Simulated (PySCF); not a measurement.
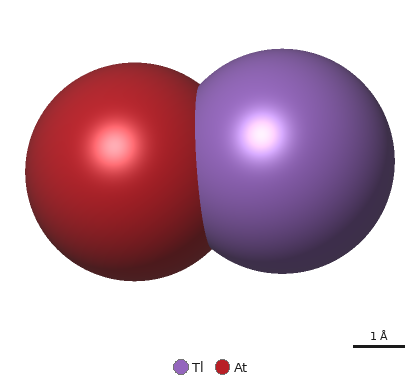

A diatomic species, drawn at its CAM-B3LYP/def2-SVP bond length. The species is neutral and a spin singlet. Program: PySCF 2.14.0; Tl def2-SVP with ECP60, At def2-SVP with ECP60; scalar-relativistic core potentials.

Give the equilibrium distance, the harmonic wavenumber and the dissociation energy to ground-configuration atoms with CAM-B3LYP/def2-SVP; CCSD/cc-pVDZ(-PP); CCSD/def2-SVP; HF/cc-pVDZ(-PP); HF/def2-SVP; M06-2X/cc-pVDZ(-PP); MP2/def2-SVP; PBE0/cc-pVDZ(-PP); SCS-MP2/cc-pVDZ(-PP).

The species is TlAt.

```tsv
level	r_e (Å)	ω_e (cm⁻¹)	D_e (eV)
CAM-B3LYP/def2-SVP	2.944	127	3.17
CCSD/cc-pVDZ(-PP)	2.967	125	2.96
CCSD/def2-SVP	2.970	125	3.00
HF/cc-pVDZ(-PP)	2.997	118	2.28
HF/def2-SVP	2.999	118	2.29
M06-2X/cc-pVDZ(-PP)	2.961	124	2.99
MP2/def2-SVP	2.954	128	3.18
PBE0/cc-pVDZ(-PP)	2.942	126	3.35
SCS-MP2/cc-pVDZ(-PP)	2.966	125	3.02
```
